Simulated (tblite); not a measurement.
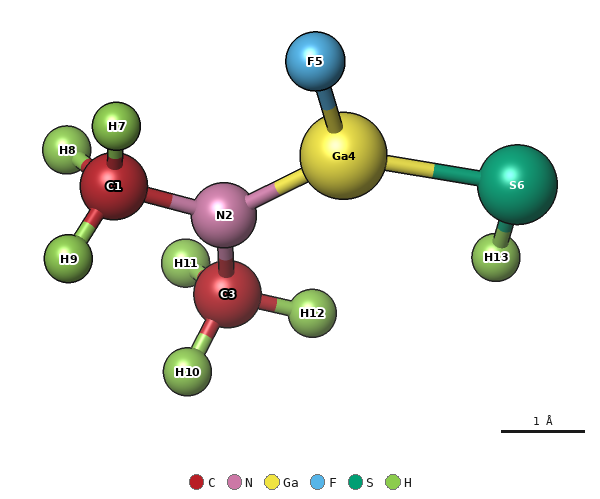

*The structure as given in the input (ball-and-stick view, seen at a tilt; atoms are numbered from 1 in the order of the input). Sticks mark near contacts.*

Bond lengths as drawn: C–H 1.09 to 1.10 Å, C–N 1.44 Å, F–Ga 1.75 Å, Ga–N 1.80 Å, Ga–S 2.18 Å and H–S 1.34 Å.

# Dissociation calculation, with input and output: C2H7FGaNS

The run: dissociation calculation of C2H7FGaNS. Method and program: IPEA1-xTB, U-SCC (tblite 0.8.0).

The geometry comes from this level: PBE0-D4/def2-TZVP.

**Input file (xtb_job.py)**
```python
import json
import numpy as np
from tblite.interface import Calculator
from tblite.interface import symbols_to_numbers

symbols = list(map(str, np.loadtxt("start.xyz", skiprows=2, usecols=0, dtype=str, ndmin=1)))
numbers = np.array(symbols_to_numbers(symbols))
positions = np.loadtxt("start.xyz", skiprows=2, usecols=(1, 2, 3), ndmin=2) / 0.5291772

def run(atoms, charge, uhf):
    calc = Calculator("IPEA1-xTB", numbers[atoms], positions[atoms], charge=charge, uhf=uhf)
    calc.set("verbosity", 0)
    calc.add("spin-polarization", 1.0)
    return calc.singlepoint()

res = run(list(range(len(numbers))), 0, 0)
a, b = [0, 1, 2, 3, 4, 5, 6, 7, 8, 9, 11, 12], [10]  # atoms on either side of the bond
channels = [[0, 1, 0, 1], [1, 0, -1, 0]]  # charge and unpaired electrons of a, then of b
print(f"whole molecule: E = {res.get('energy'):.8f} Eh")
print("fragment a:", " ".join(symbols[i] for i in a), "  fragment b:", " ".join(symbols[i] for i in b))
de = []
for qa, na, qb, nb in channels:
    ea, eb = run(a, qa, na).get("energy"), run(b, qb, nb).get("energy")
    de.append(float(ea + eb - res.get("energy")))
    print(f"a({qa:+d}, {na}) + b({qb:+d}, {nb}): E(a) = {ea:.6f}, E(b) = {eb:.6f} Eh, snapping energy {de[-1] * 627.5095:.3f} kcal/mol")
out = {k: np.asarray(res.get(k)).tolist() for k in ("energy", "gradient", "charges", "dipole", "orbital-energies", "orbital-occupations")}
out.update(symbols=symbols, positions=(positions * 0.529177210903).tolist(), snap=de)
json.dump(out, open("results.json", "w"))
```

**File start.xyz**
```
13

C     -1.341800    -1.034200     0.045600
N     -0.178800    -0.180400     0.020600
C      1.014700    -0.801600     0.528600
Ga    -0.262800     1.509400    -0.601500
F     -1.846400     2.014500    -1.164100
S      1.319800     3.005200    -0.751700
H     -2.213000    -0.510100    -0.350400
H     -1.185600    -1.938400    -0.559200
H     -1.576600    -1.358400     1.069000
H      0.892500    -1.114000     1.575300
H      1.282000    -1.695900    -0.052000
H      1.865500    -0.117500     0.487500
H      2.251100     2.186900    -0.232900
```

Hardware: 1 thread of Intel Xeon @ 2.50GHz (Skylake/Cascade Lake), 189 GiB of memory available, shared host.

Run as:
```bash
python xtb_job.py
```

**Log**
```
whole molecule: E = -23.28962015 Eh
fragment a: C N C Ga F S H H H H H H   fragment b: H
a(+0, 1) + b(+0, 1): E(a) = -22.625720, E(b) = -0.422487 Eh, snapping energy 151.490 kcal/mol
a(+1, 0) + b(-1, 0): E(a) = -22.180191, E(b) = -0.620929 Eh, snapping energy 306.539 kcal/mol
```

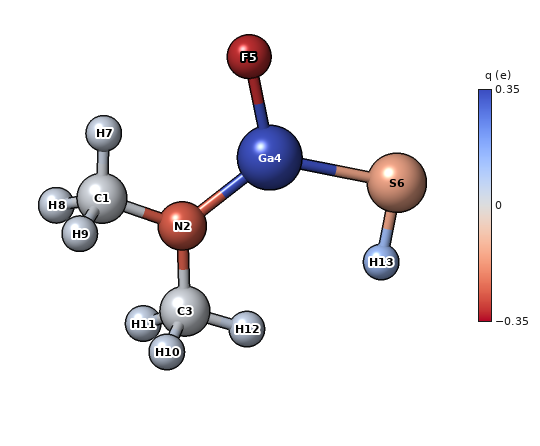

*Mulliken charges, as the colour of each atom (ball-and-stick view, seen at a tilt; atoms are numbered from 1 in the order of the input).*

By element: C +0.02, N −0.26, Ga +0.34, F −0.32, S −0.14 and H +0.03 to +0.13 e.

**Key numbers**

| quantity | value |
| --- | --- |
| outcome | converged |
| total energy | −23.289620 hartree |
| basis functions | 52 |
| largest force | 1.556 eV/Å |
| HOMO | −10.94 eV |
| LUMO | −6.77 eV |
| dipole moment | 5.37 D |
| wall time | 0.84 s |
| peak memory | 0.069 GiB |
